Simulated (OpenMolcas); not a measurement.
**A workflow on CHClF2 (difluorochloromethane)**

Aim: the energy (HF/ANO-RCC-MB), then a single-point energy (CASSCF(10,9)/ANO-RCC-VDZP), then the energy (CASPT2(10,9)/ANO-RCC-VDZP) of CHClF2 (difluorochloromethane). 

The calculation is run with OpenMolcas 26.06.

**1. Starting point**

The species is CHClF2 (5 atoms), meant as a singlet with charge 0. As SMILES, `FC(F)Cl`. The shape is that of a PBE0-D4/def2-TZVP optimisation.

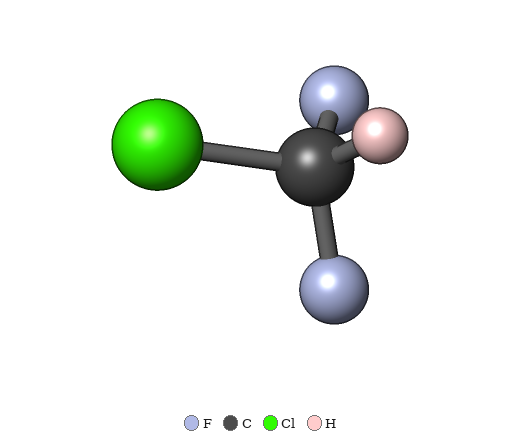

The structure, seen from a chosen angle (fluorine light blue, carbon dark grey, chlorine green, hydrogen pink).

**2. The energy at HF/ANO-RCC-MB (DKH2) (run 1)**

input.xyz reads:

```xyz
5

F      0.038900    -0.568100     1.222300
C      0.109400     0.023600     0.028300
F      0.844200    -0.745900    -0.776900
Cl    -1.511000     0.208900    -0.640800
H      0.568600     1.007800     0.125800
```

step1.inp reads:

```
>>> EXPORT MOLCAS_PRINT=2

&gateway
  coord = input.xyz
  basis = ANO-RCC-MB
  group = NoSym

&seward

&scf
  prorbitals = 0
```

Started as:

```sh
$ export MOLCAS_MEM=1860
$ pymolcas step1.inp > step1.log
```

Output:

```text
--- Start Module: gateway ---
[...]
--- Stop Module: gateway /rc=_RC_ALL_IS_WELL_ ---
--- Start Module: seward ---
[...]
      Basis functions           25
--- Stop Module: seward /rc=_RC_ALL_IS_WELL_ ---
[...]
--- Start Module: scf ---
[...]
       Convergence after   9 Iterations
[...]
::    Total SCF energy                               -698.2471499658
[...]
      Total spin, S                                     0.0000000000
[...]
      Total electronic charge=   42.000000
      Total            charge=   -0.000000
[...]
      Dipole Moment (debye):
      Origin of the operator (angstrom)=   -0.3975   -0.1903   -0.1568
                   X=  5.5476E-01               Y=  1.8156E+00               Z=  6.1623E-02           Total=  1.8995E+00
      Quadrupole Moment (debye*angstrom):
[...]
--- Stop Module: scf /rc=_RC_ALL_IS_WELL_ ---
[...]
```

Wall time 2.1 s (1 thread of Arm Neoverse V2, shared host); peak memory 0.38 GiB.

**3. A single-point energy at CASSCF(10,9)/ANO-RCC-VDZP (DKH2) (run 2)**

input.xyz is that of step 2.

step2.inp reads:

```
&GATEWAY
Coord = input.xyz
Basis = ANO-RCC-MB
Group = NoSym
&SEWARD
&RASSCF
FileOrb = $CurrDir/step1.ScfOrb
Spin = 1
Nactel = 10 0 0
Inactive = 16
Ras2 = 9
OrbListing = Nothing
>>> COPY $Project.RunFile RUNFIL1
>>> COPY $Project.RasOrb INPORB
&GATEWAY
Coord = input.xyz
Basis = ANO-RCC-VDZP
Group = NoSym
&SEWARD
>>> COPY $Project.RunFile RUNFIL2
&EXPBAS
&RASSCF
FileOrb = $Project.ExpOrb
Spin = 1
Nactel = 10 0 0
Inactive = 16
Ras2 = 9
OrbListing = Nothing
OrbAppear = Compact
```

Started as:

```sh
$ export MOLCAS_MEM=1860
$ pymolcas step2.inp > step2.log
```

Output:

```text
--- Start Module: gateway ---
[...]
--- Stop Module: gateway /rc=_RC_ALL_IS_WELL_ ---
[...]
      Basis functions           25
[...]
      Number of active orbitals                  9
[...]
      Spin quantum number                      0.0
[...]
      Active orbitals                            9
[...]
      Number of CSFs                          5292
[...]
      Number of root(s) required                 1
[...]
      Convergence after 22 iterations
[...]
      printout of CI-coefficients larger than  0.05 for root  1
      energy=    -698.335956
      conf/sym  111111111     Coeff  Weight
             1  222220000  -0.97261 0.94597
           132  2u22d0002   0.05216 0.00272
           376  220222000   0.10665 0.01137
           566  202220002   0.05667 0.00321
           584  ud2220ud0  -0.07122 0.00507
           629  022220200   0.05997 0.00360
      Natural orbitals and occupation numbers for root  1
      sym 1:   1.972387   1.973375   1.964681   1.995613   1.983487   0.035697   0.025747   0.028789   0.020224
      ************************************************************************************************************************
      *                                                    Final results                                                     *
[...]
::    RASSCF root number  1 Total energy:   -698.33595624
[...]
      Basis functions           65
[...]
--- Start Module: expbas ---
[...]
--- Stop Module: expbas /rc=_RC_ALL_IS_WELL_ ---
--- Start Module: rasscf ---
[...]
      Convergence after 26 iterations
[...]
      Natural orbitals and occupation numbers for root  1
      sym 1:   1.974257   1.976175   1.973450   1.996367   1.982438   0.030886   0.022262   0.024464   0.019700
      ************************************************************************************************************************
      *                                                    Final results                                                     *
[...]
::    RASSCF root number  1 Total energy:   -698.62559793
[...]
      Total electronic charge=   42.000000
      Total            charge=   -0.000000
[...]
      Dipole Moment (debye):
      Origin of the operator (angstrom)=   -0.3975   -0.1903   -0.1568
                   X=  4.0556E-01               Y=  1.5462E+00               Z=  1.0246E-01           Total=  1.6018E+00
      Quadrupole Moment (debye*angstrom):
[...]
--- Stop Module: rasscf /rc=_RC_ALL_IS_WELL_ ---
[...]
```

Run time: 14 s. Hardware: 1 thread of Arm Neoverse V2, shared host; peak memory 0.42 GiB.

**4. A single-point energy at CASPT2(10,9)/ANO-RCC-VDZP (DKH2, ipea shift 0.25 Eh, pt2 variant SS) (run 3)**

input.xyz is that of step 3.

step3.inp reads:

```
&GATEWAY
 COORD
 input.xyz
 BASIS
 ANO-RCC-VDZP
 GROUP
 NoSym

&SEWARD

&RASSCF
 FILEORB
 $CurrDir/step2.RasOrb
 SPIN
 1
 NACTEL
 10 0 0
 INACTIVE
 16
 RAS2
 9
 ORBLISTING
 Nothing
 ORBAPPEAR
 Compact

&CASPT2
 IMAGINARY
 0.2
```

Started as:

```sh
$ export MOLCAS_MEM=1860
$ pymolcas step3.inp > step3.log
```

Output:

```text
--- Start Module: gateway ---
[...]
--- Stop Module: gateway /rc=_RC_ALL_IS_WELL_ ---
[...]
      Basis functions           65
[...]
--- Start Module: rasscf ---
[...]
      Number of active orbitals                  9
[...]
      Spin quantum number                      0.0
[...]
      Active orbitals                            9
[...]
      Number of CSFs                          5292
[...]
      Number of root(s) required                 1
[...]
      Convergence after  5 iterations
[...]
      printout of CI-coefficients larger than  0.05 for root  1
      energy=    -698.625598
      conf/sym  111111111     Coeff  Weight
             1  222220000  -0.97588 0.95234
           376  220222000   0.05640 0.00318
      Natural orbitals and occupation numbers for root  1
      sym 1:   1.974257   1.976176   1.973451   1.996367   1.982438   0.030887   0.022263   0.024465   0.019698
      ************************************************************************************************************************
      *                                                    Final results                                                     *
[...]
::    RASSCF root number  1 Total energy:   -698.62559793
[...]
      Total electronic charge=   42.000000
      Total            charge=   -0.000000
[...]
      Dipole Moment (debye):
      Origin of the operator (angstrom)=   -0.3975   -0.1903   -0.1568
                   X=  4.0553E-01               Y=  1.5461E+00               Z=  1.0244E-01           Total=  1.6017E+00
      Quadrupole Moment (debye*angstrom):
[...]
--- Stop Module: rasscf /rc=_RC_ALL_IS_WELL_ ---
[...]
--- Start Module: caspt2 ---
[...]
      E2 (Variational):          -0.5588157199
      Total energy:            -699.1844136500
[...]
      Reference weight:           0.86388
[...]
::    CASPT2 Root  1     Total energy:   -699.18441365
[...]
--- Stop Module: caspt2 /rc=_RC_ALL_IS_WELL_ ---
[...]
```

Run time: 11 s. Hardware: 1 thread of Arm Neoverse V2, shared host; peak memory 0.42 GiB.

**5. What came out**

```
                                                        quantity          value
                              run 1, HF/ANO-RCC-MB: total energy  -698.24715 Eh
                             run 1, HF/ANO-RCC-MB: dipole moment         1.90 D
                               run 1, HF/ANO-RCC-MB: HOMO energy      -14.10 eV
                               run 1, HF/ANO-RCC-MB: LUMO energy        4.52 eV
                             run 1, HF/ANO-RCC-MB: HOMO–LUMO gap       18.62 eV
                  run 2, CASSCF(10,9)/ANO-RCC-VDZP: total energy  -698.62560 Eh
run 2, CASSCF(10,9)/ANO-RCC-VDZP: dipole moment (CASSCF density)         1.60 D
                  run 3, CASPT2(10,9)/ANO-RCC-VDZP: total energy  -699.18441 Eh
run 3, CASPT2(10,9)/ANO-RCC-VDZP: dipole moment (CASSCF density)         1.60 D
```

In words: Mulliken charges (run 1, HF/ANO-RCC-MB) run from -0.28 on F1 to +0.34 on C2; they depend strongly on the basis. Mulliken charges (run 3, CASPT2(10,9)/ANO-RCC-VDZP) of the CASSCF density run from -0.26 on F3 to +0.72 on C2; they depend strongly on the basis.
